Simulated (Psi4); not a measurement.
**PBE/aug-cc-pVDZ run of TiO2 (titanium dioxide)**

We compute a single-point energy of TiO2 (titanium dioxide). Input form: a Python script.

The calculation is run with Psi4 1.11.

6 further runs of the same task are left out: 6 that didn't finish.

### 1 The system as given

TiO2: 3 atoms, total charge 0, spin state singlet. SMILES: `[O]=[Ti]=[O]`. Geometry: relaxed at PBE0-D4/def2-TZVP.

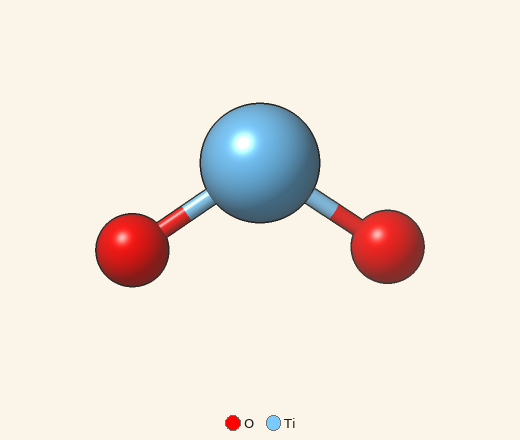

Viewed from a chosen angle; oxygen red, titanium blue.

### 2 The energy at PBE/aug-cc-pVDZ

Contents of run.py:

```python
import psi4

psi4.set_memory(1600000000)
psi4.set_num_threads(1)
psi4.set_output_file('psi4.out', False)

geom = psi4.geometry("""
0 1
O      0.921000     0.928800     0.444600
Ti     0.135000    -0.492000     0.331600
O     -1.056100    -0.436800    -0.776200
symmetry c1
""")

psi4.set_options({
    'puream': True,
    'e_convergence': 1e-09,
    'd_convergence': 1e-08,
    'scf_type': 'pk',
    'dft_radial_points': 99,
    'dft_spherical_points': 590,
})

result, w = psi4.energy("pbe/aug-cc-pVDZ", molecule=geom, return_wfn=True)
psi4.oeprop(w, "LOWDIN_CHARGES", "QUADRUPOLE", "DIPOLE")
print(f'pbe/aug-cc-pVDZ energy: {result:.10f} Eh')
```

Launch:

```sh
$ python run.py
```

psi4.out:

```text
[...]
  Running in c1 symmetry.
[...]
  Nuclear repulsion =  127.009919010096411
[...]
  Multiplicity = 1
[...]
  Nalpha       = 19
  Nbeta        = 19
[...]
    Number of basis functions: 105
[...]
   @RKS iter   1:  -998.93577464774319   -9.36473e-02   1.31009e-02 ADIIS/DIIS
[...]
   @RKS iter  14:  -999.65485357843204   -2.27374e-12   1.68439e-09 DIIS
[...]
    Orbital Energies [Eh]
    ---------------------
    Doubly Occupied:
       1A   -177.692258     2A    -19.453432     3A    -18.730088
       4A    -18.730065     5A    -16.241831     6A    -16.241736
       7A    -16.236381     8A     -2.217882     9A     -1.388466
      10A     -1.386410    11A     -1.378138    12A     -0.772863
      13A     -0.757955    14A     -0.293702    15A     -0.284675
      16A     -0.278622    17A     -0.263537    18A     -0.250891
      19A     -0.213154
[...]
  @RKS Final Energy:  -999.65485357843204
   => Energetics <=
    Nuclear Repulsion Energy =            127.0099190100964108
    One-Electron Energy =               -1626.0208906457908142
    Two-Electron Energy =                 558.3039937182722952
    DFT Exchange-Correlation Energy =     -58.9478756610098955
    Empirical Dispersion Energy =           0.0000000000000000
    VV10 Nonlocal Energy =                  0.0000000000000000
    Total Energy =                       -999.6548535784320393
[...]
 Multipole Moments:
 ------------------------------------------------------------------------------------
     Multipole            Electronic (a.u.)      Nuclear  (a.u.)        Total (a.u.)
 ------------------------------------------------------------------------------------
 L = 1.  Multiply by 2.5417464519 to convert [e a0] to [Debye]
 Dipole X            :          2.0439146           -0.7262448            1.3176698
 Dipole Y            :         -3.2622047            1.1590460           -2.1031587
 Dipole Z            :         -0.0000000            0.0000000           -0.0000000
 Magnitude           :                                                    2.4818401
 L = 2.  Multiply by 1.3450342976 to convert [e a0^2] to [Debye ang]
 Quadrupole XX       :       -106.1495699           82.2877983          -23.8617715
 Quadrupole XY       :        -38.4690448           34.2677178           -4.2013270
[...]
```

On the terminal:

```text
pbe/aug-cc-pVDZ energy: -999.6548535784 Eh
```

Run time: 2.1 min. Hardware: 1 thread of Intel Xeon Platinum 8259CL at 2.50GHz (Skylake/Cascade Lake), shared host; peak memory 1.6 GiB.

### 3 Results

At PBE/aug-cc-pVDZ:

```
     quantity          value
 total energy  -999.65485 Eh
dipole moment         6.31 D
  HOMO energy       -5.80 eV
  LUMO energy       -3.51 eV
HOMO–LUMO gap        2.29 eV
```
